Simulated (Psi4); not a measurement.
# Property calculation, with input and output: AlNH$_{2}$ClF

The run: property calculation of AlNH$_{2}$ClF, SMILES [NH2][Al]([F])[Cl]. Method and program: M06-L/def2-TZVP, RKS (Psi4 1.11).

The geometry comes from this level: PBE0-D4/def2-TZVP.

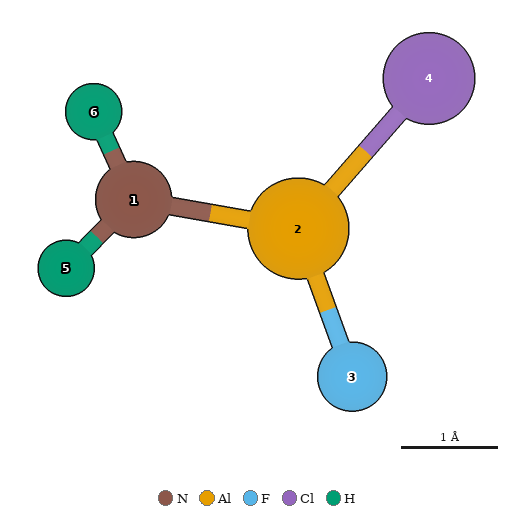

*The structure (ball-and-stick view, seen on its broad side; atoms are numbered from 1 in the order of the input). Sticks mark near contacts.*

Bond lengths as drawn: Al–Cl 2.08 Å, Al–F 1.64 Å, Al–N 1.75 Å and H–N 1.01 Å.

## The input (alclfh2n.dat)
```
memory 1600 mb

molecule {
  0 1
  N     -0.21221624     1.85684489    -0.04875493
  Al     0.28818323    -1.39669658     0.17442172
  F      1.96871668    -2.54262650     2.51541444
  Cl    -1.21150342    -3.87280472    -2.48234424
  H      0.46543954     3.13977996     1.18070088
  H     -1.21906232     2.69474945    -1.42655425
  units au
  symmetry c1
}

set basis def2-TZVP
set puream true
set scf_type direct
set dft_radial_points 99
set dft_spherical_points 590
set ints_tolerance 1e-06
set maxiter 60

energy_value, wavefunction = energy('m06-l', return_wfn=True)
oeprop(wavefunction, 'DIPOLE', 'QUADRUPOLE', 'MULLIKEN_CHARGES', 'LOWDIN_CHARGES', title='M06-L')
```

Launch command:
```bash
psi4 -n 1 alclfh2n.dat alclfh2n.out
```

## The program's output
```
Psi4 1.11 release

   => Loading Basis Set <=

    Name: DEF2-TZVP
    Role: ORBITAL
    Keyword: BASIS

         ---------------------------------------------------------
                                   SCF
                              RKS Reference
                        1 Threads,   1525 MiB Core
         ---------------------------------------------------------

  ==> Geometry <==

    Molecular point group: c1
    Full point group: C1

    Geometry (in Bohr), charge = 0, multiplicity = 1:

       Center              X                  Y                   Z               Mass
    ------------   -----------------  -----------------  -----------------  -----------------
         N           -0.202749316180     3.811485840796     0.314667818798    14.003074004430
         AL           0.297650153820     0.557944370796     0.537844468798    26.981538530000
         F            1.978183603820    -0.587985549204     2.878837188798    18.998403162730
         CL          -1.202036496180    -1.918163769204    -2.118921491202    34.968852682000
         H            0.474906463820     5.094420910796     1.544123628798     1.007825032230
         H           -1.209595396180     4.649390400796    -1.063131501202     1.007825032230

  Running in c1 symmetry.

  Rotational constants: A =      0.21441  B =      0.10544  C =      0.07068 [cm^-1]
  Rotational constants: A =   6427.80866  B =   3160.88765  C =   2118.90965 [MHz]
  Nuclear repulsion =  197.663466595602671

  Charge       = 0
  Multiplicity = 1
  Electrons    = 48
  Nalpha       = 24
  Nbeta        = 24

  ==> Algorithm <==

  SCF Algorithm Type is DIRECT.
  DIIS enabled.
  MOM disabled.
  Fractional occupation disabled.
  Guess Type is SAD.
  Energy threshold   = 1.00e-06
  Density threshold  = 1.00e-06
  Integral threshold = 1.00e-06

  ==> Primary Basis <==

  Basis Set: DEF2-TZVP
    Blend: DEF2-TZVP
    Number of shells: 56
    Number of basis functions: 148
    Number of Cartesian functions: 168
    Spherical Harmonics?: true
    Max angular momentum: 3

  ==> DFT Potential <==

   => LibXC <=

    Version 7.1.2

   => Composite Functional: M06-L <=

    M06-L Meta-GGA XC Functional

    Deriv               =              1
    GGA                 =           TRUE
    Meta                =           TRUE

    Exchange Hybrid     =          FALSE
    MP2 Hybrid          =          FALSE

   => Exchange Functionals <=

    1.0000   XC_MGGA_X_M06_L

   => Correlation Functionals <=

    1.0000   XC_MGGA_C_M06_L

   => LibXC Density Thresholds  <==

    XC_MGGA_C_M06_L:  1.00E-12
    XC_MGGA_X_M06_L:  1.00E-15

   => Molecular Quadrature <=

    Radial Scheme          =       TREUTLER
    Pruning Scheme         =           NONE
    Nuclear Scheme         =       TREUTLER

    Blocking Scheme        =         OCTREE
    BS radius alpha        =              1
    Pruning alpha          =              1
    Radial Points          =             99
    Spherical Points       =            590
    Total Points           =         334281
    Total Blocks           =           2455
    Max Points             =            256
    Max Functions          =            142
    Weights Tolerance      =       1.00E-15

   => Loading Basis Set <=

    Name: (DEF2-TZVP AUX)
    Role: JKFIT
    Keyword: DF_BASIS_SCF

  Starting with a DF guess...

  ==> Integral Setup <==

  DFHelper Memory: AOs need 0.067 GiB; user supplied 0.067 GiB.
  SCF_SUBTYPE=INCORE selected. In-core MEM_DF algorithm will be used.
  Using in-core AOs.

  ==> MemDFJK: Density-Fitted J/K Matrices <==

    J tasked:                   Yes
    K tasked:                    No
    wK tasked:                   No
    Memory [MiB]:                68
    Algorithm:                 Core
    Schwarz Cutoff:           1E-06
    Mask sparsity (%):      15.8053
    Fitting Condition:        1E-10

   => Auxiliary Basis Set <=

  Basis Set: (DEF2-TZVP AUX)
    Blend: DEF2-UNIVERSAL-JKFIT
    Number of shells: 138
    Number of basis functions: 446
    Number of Cartesian functions: 536
    Spherical Harmonics?: true
    Max angular momentum: 4

  Cached 33.4% of DFT collocation blocks in 0.801 [GiB].

  Minimum eigenvalue in the overlap matrix is 4.2899730759E-03.
  Reciprocal condition number of the overlap matrix is 6.9120309854E-04.
    Using symmetric orthogonalization.

  ==> Pre-Iterations <==

  SCF Guess: Superposition of Atomic Densities via on-the-fly atomic UHF (no occupation information).

   -------------------------
    Irrep   Nso     Nmo
   -------------------------
     A        148     148
   -------------------------
    Total     148     148
   -------------------------

  ==> Iterations <==

                           Total Energy        Delta E     RMS |[F,P]|

   @DF-RKS iter SAD:  -857.98699192707522   -8.57987e+02   0.00000e+00
   @DF-RKS iter   1:  -858.21584498985180   -2.28853e-01   7.48563e-03 DIIS/ADIIS
   @DF-RKS iter   2:  -857.09667809137125    1.11917e+00   1.14180e-02 DIIS/ADIIS
   @DF-RKS iter   3:  -858.63779018588207   -1.54111e+00   1.73898e-03 DIIS/ADIIS
   @DF-RKS iter   4:  -858.66862395540932   -3.08338e-02   7.81325e-04 DIIS/ADIIS
   @DF-RKS iter   5:  -858.67231554728687   -3.69159e-03   3.49632e-04 DIIS/ADIIS
   @DF-RKS iter   6:  -858.67312680045052   -8.11253e-04   9.50137e-05 DIIS
   @DF-RKS iter   7:  -858.67319700303187   -7.02026e-05   2.30583e-05 DIIS
   @DF-RKS iter   8:  -858.67320028225583   -3.27922e-06   7.19032e-06 DIIS
   @DF-RKS iter   9:  -858.67320070236690   -4.20111e-07   3.31125e-06 DIIS
   @DF-RKS iter  10:  -858.67320083448669   -1.32120e-07   3.98004e-07 DIIS

  DF guess converged.

  ==> DirectJK: Integral-Direct J/K Matrices <==

    J tasked:                  Yes
    K tasked:                   No
    wK tasked:                  No
    Integrals threads:           1
    Screening Type:           CSAM
    Screening Cutoff:        1E-06
    Incremental Fock:           No

   @RKS iter  11:  -858.67314013176656   -8.58673e+02   9.75658e-06 DIIS
   @RKS iter  12:  -858.67314032356035   -1.91794e-07   2.63569e-07 DIIS
  Energy and wave function converged.

  ==> Post-Iterations <==

   Electrons on quadrature grid:
      Ntotal   =   47.9999981084 ; deviation = -1.892e-06

    Orbital Energies [Eh]
    ---------------------

    Doubly Occupied:

       1A   -101.165385     2A    -55.787376     3A    -24.462283
       4A    -14.159432     5A     -9.396761     6A     -7.101335
       7A     -7.097663     8A     -7.097095     9A     -4.128691
      10A     -2.638614    11A     -2.633647    12A     -2.630819
      13A     -1.128793    14A     -0.815545    15A     -0.781255
      16A     -0.459031    17A     -0.435760    18A     -0.388485
      19A     -0.372590    20A     -0.368073    21A     -0.347813
      22A     -0.311588    23A     -0.304060    24A     -0.249501

    Virtual:

      25A     -0.028842    26A     -0.000276    27A      0.048513
      28A      0.075204    29A      0.089734    30A      0.119565
      31A      0.149764    32A      0.170551    33A      0.178999
      34A      0.207825    35A      0.210255    36A      0.221275
      37A      0.235472    38A      0.297405    39A      0.340413
      40A      0.352783    41A      0.376308    42A      0.393511
      43A      0.408917    44A      0.430400    45A      0.443311
      46A      0.447085    47A      0.473569    48A      0.489343
      49A      0.520966    50A      0.522047    51A      0.573657
      52A      0.583701    53A      0.619332    54A      0.667987
      55A      0.719948    56A      0.738325    57A      0.746896
      58A      0.769862    59A      0.780265    60A      0.792517
      61A      0.827366    62A      0.851973    63A      0.854650
      64A      0.919358    65A      0.944388    66A      0.972780
      67A      1.056035    68A      1.087722    69A      1.099326
      70A      1.171368    71A      1.190008    72A      1.343920
      73A      1.441365    74A      1.469319    75A      1.593575
      76A      1.713231    77A      1.813292    78A      1.838258
      79A      1.843082    80A      1.865564    81A      1.929642
      82A      1.947850    83A      1.950279    84A      1.985609
      85A      1.997720    86A      2.041490    87A      2.061277
      88A      2.109953    89A      2.117487    90A      2.137728
      91A      2.139997    92A      2.194411    93A      2.210168
      94A      2.320514    95A      2.321892    96A      2.337817
      97A      2.342266    98A      2.377794    99A      2.420881
     100A      2.423985   101A      2.474781   102A      2.495856
     103A      2.626016   104A      2.660216   105A      2.703667
     106A      2.830953   107A      2.899851   108A      3.016356
     109A      3.257265   110A      3.354059   111A      3.370526
     112A      3.656162   113A      3.754513   114A      4.055433
     115A      4.101257   116A      4.242779   117A      4.390408
     118A      4.394369   119A      4.533345   120A      4.724488
     121A      4.887638   122A      4.903990   123A      5.119593
     124A      5.196591   125A      5.386753   126A      5.759265
     127A      7.028543   128A      7.032594   129A      7.044865
     130A      7.046645   131A      7.049324   132A      7.052107
     133A      7.054672   134A      7.902059   135A      8.484028
     136A      8.521254   137A      8.688063   138A      8.821158
     139A      8.842026   140A      9.273212   141A      9.696295
     142A      9.917267   143A     10.828279   144A     10.886756
     145A     11.113141   146A     24.946320   147A     31.817646
     148A     57.094553

    Final Occupation by Irrep:
              A
    DOCC [    24 ]
    NA   [    24 ]
    NB   [    24 ]

  @RKS Final Energy:  -858.67314032356035

   => Energetics <=

    Nuclear Repulsion Energy =            197.6634665956026708
    One-Electron Energy =               -1582.7985779111347711
    Two-Electron Energy =                 591.7002938312127753
    DFT Exchange-Correlation Energy =     -65.2383228392409791
    Empirical Dispersion Energy =           0.0000000000000000
    VV10 Nonlocal Energy =                  0.0000000000000000
    Total Energy =                       -858.6731403235603466

Computation Completed

Properties will be evaluated at   0.000000,   0.000000,   0.000000 [a0]

Properties computed using the SCF density matrix

 Multipole Moments:

 ------------------------------------------------------------------------------------
     Multipole            Electronic (a.u.)      Nuclear  (a.u.)        Total (a.u.)
 ------------------------------------------------------------------------------------

 L = 1.  Multiply by 2.5417464519 to convert [e a0] to [Debye]
 Dipole X            :          0.7544550           -0.9154501           -0.1609952
 Dipole Y            :         -4.8397386            5.7768350            0.9370964
 Dipole Z            :          0.3467074           -0.4364857           -0.0897783
 Magnitude           :                                                    0.9550546

 ------------------------------------------------------------------------------------

	total time  =         75 seconds =       1.25 minutes

Properties will be evaluated at   0.000000,   0.000000,   0.000000 [a0]

Properties computed using the M06-L density matrix

 Multipole Moments:

 ------------------------------------------------------------------------------------
     Multipole            Electronic (a.u.)      Nuclear  (a.u.)        Total (a.u.)
 ------------------------------------------------------------------------------------

 L = 1.  Multiply by 2.5417464519 to convert [e a0] to [Debye]
 Dipole X            :          0.7544550           -0.9154501           -0.1609952
 Dipole Y            :         -4.8397386            5.7768350            0.9370964
 Dipole Z            :          0.3467074           -0.4364857           -0.0897783
 Magnitude           :                                                    0.9550546

 L = 2.  Multiply by 1.3450342976 to convert [e a0^2] to [Debye ang]
 Quadrupole XX       :        -89.2178581           62.9102040          -26.3076541
 Quadrupole XY       :        -22.2666551           22.2736563            0.0070012
 Quadrupole XZ       :        -99.9726044           98.2070190           -1.7655855
 Quadrupole YY       :       -242.6566179          218.9693819          -23.6872360
 Quadrupole YZ       :        -68.8325418           69.0811221            0.2485802
 Quadrupole ZZ       :       -186.6302126          158.8846869          -27.7455257
 Traceless XX        :         83.6170381          -84.0112202           -0.3941822
 Traceless YY        :        -69.8217217           72.0479576            2.2262360
 Traceless ZZ        :        -13.7953164           11.9632626           -1.8320538

 ------------------------------------------------------------------------------------
  Mulliken Charges: (a.u.)
   Center  Symbol    Alpha    Beta     Spin     Total
       1     N     3.81954  3.81954  0.00000 -0.63908
       2    AL     6.04857  6.04857  0.00000  0.90286
       3     F     4.68921  4.68921  0.00000 -0.37842
       4    CL     8.65719  8.65719  0.00000 -0.31438
       5     H     0.39274  0.39274  0.00000  0.21451
       6     H     0.39275  0.39275  0.00000  0.21451

   Total alpha = 24.00000, Total beta = 24.00000, Total charge = -0.00000

  Lowdin Charges: (a.u.)
   Center  Symbol    Alpha    Beta     Spin     Total
       1     N     3.62763  3.62763  0.00000 -0.25526
       2    AL     6.67199  6.67199  0.00000 -0.34398
       3     F     4.51512  4.51512  0.00000 -0.03025
       4    CL     8.35040  8.35040  0.00000  0.29919
       5     H     0.41735  0.41735  0.00000  0.16531
       6     H     0.41750  0.41750  0.00000  0.16499

  Total alpha = 24.00000, Total beta = 24.00000, Total charge = -0.00000

    Psi4 run time: 0:01:15.08
```

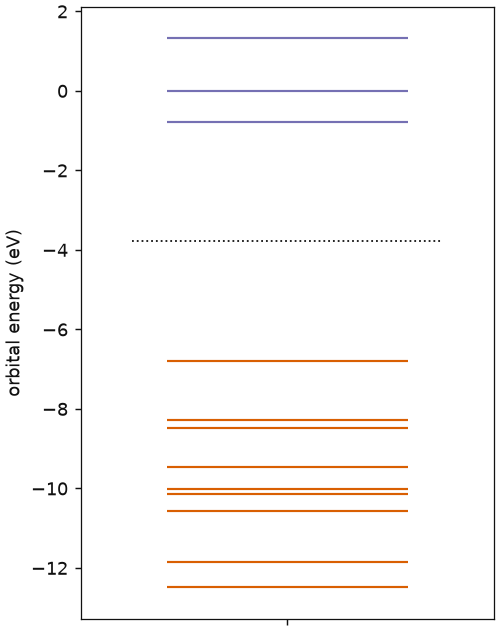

*Orbital energies near the frontier; the dotted line parts filled from empty levels, and levels within 0.02 eV of each other stand side by side.*

Highest filled −6.79 eV, lowest empty −0.78 eV, 6.01 eV apart.

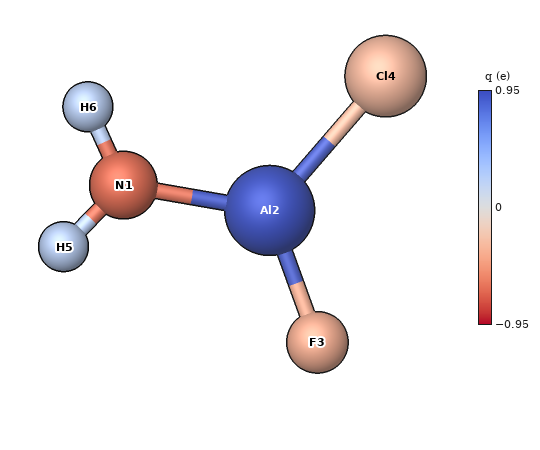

*Mulliken charges, as the colour of each atom (ball-and-stick view, seen at a tilt; atoms are numbered from 1 in the order of the input).*

By element: N −0.64, Al +0.90, F −0.38, Cl −0.31 and H +0.21 e.

## Results in brief

- outcome: converged
- total energy: −858.673140 hartree
- basis functions: 148
- HOMO: −6.79 eV
- LUMO: −0.78 eV
- dipole moment: 2.43 D
- hardware: 1 thread of Intel Xeon @ 2.50GHz (Skylake/Cascade Lake), 160 GiB of memory available, shared host
- wall time: 77 s
- peak memory: 1.1 GiB
